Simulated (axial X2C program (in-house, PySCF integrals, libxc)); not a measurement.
**TeS: relativistic diatomic calculation**

TeS, single determinant with Ω = 2 (not the lowest found). The distance is the PBE0 minimum at charge 0. Computed at this level: expectation values, HF and Kohn-Sham, two-component X2C with atomic mean-field Coulomb and Gaunt terms, Te dyall-cv3z, S dyall-av3z (cores contracted) (axial X2C program (in-house, PySCF integrals, libxc)).

## The input
```
{"zs": [52, 16], "q": 0, "bas": ["dyall-cv3z", "dyall-av3z"], "r0": 2.22, "levels": ["PBE0", "HF", "PBE", "BHandHLYP", "LDA"], "nst": 3}
```

The line is the task of a batch: nuclear charges, charge, bases, the levels to run, a first guess of the distance and further settings. This report covers the levels named above. The log is that of the reference distance.

Hardware: 1 thread of Intel Xeon @ 2.50GHz (Skylake/Cascade Lake), 32 GiB of memory available, shared host.

The run was one of a batch that the task file lists, launched with:
```bash
python <driver script> task.json out
```

## Output
```
two-component X2C + atomic mean field  PBE0
basis functions 186  fitting functions 947  grid points 5080
iter        total energy     max residual
   1      -7189.487662820     7.59e-01
   2      -7189.719815609     4.46e-03
   3      -7189.719870176     3.11e-03
   4      -7189.719991366     6.25e-04
   5      -7189.719984078     5.49e-04
   6      -7189.719996309     1.10e-04
   7      -7189.719996750     5.90e-05
   8      -7189.719996895     2.35e-05
   9      -7189.719997064     1.42e-05
  10      -7189.719997108     2.90e-06
  11      -7189.719997109     5.13e-07
converged
one-electron -10257.12021146  Coulomb 3077.19738292  exact exchange -49.94006303  xc functional -152.91976588  nuclear repulsion 197.16768450  atomic mean-field constant -4.10502416
```

## Expectation values by level of theory

| quantity | PBE0 | HF | PBE | BHandHLYP | LDA |
| --- | --- | --- | --- | --- | --- |
| effective field for an electron dipole moment (GV/cm) | 2.09 | 2.83 | 1.94 | 2.10 | 2.01 |
| field gradient at the first nucleus (a.u.) | 3.44 | 5.05 | 3.47 | 3.79 | 3.61 |
| field gradient at the second nucleus (a.u.) | 1.16 | 0.872 | 1.16 | 1.11 | 1.18 |
| A∥/gI, first nucleus (MHz) | 854 | 590 | 871 | 798 | 905 |
| A∥/gI, second nucleus (MHz) | 236 | 261 | 229 | 251 | 238 |

Each column comes from one determinant with 2 or more unpaired spinors, which can mix states, in a basis with contracted cores. The spread over the levels shows only part of the uncertainty.

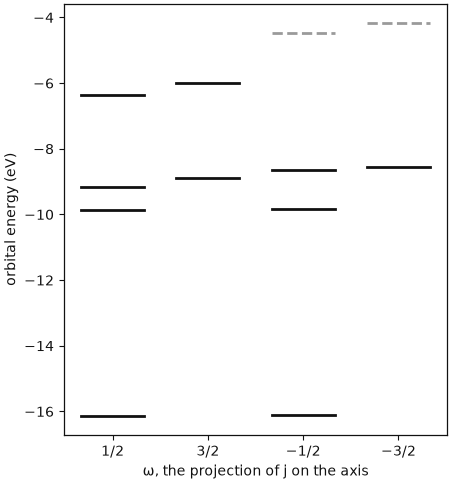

Orbital energies (PBE0) near the frontier at 2.23 Å, filled (solid) and empty (dashed). The highest filled spinor (3/2; 52 % Te p, 35 % S p) lies at −6.00 eV, the lowest empty one (−1/2; 47 % S p, 39 % Te p) at −4.49 eV.

## Results in brief

| quantity | value |
| --- | --- |
| outcome | converged |
| wall time | 5.1 s |
| peak memory | 0.38 GiB |
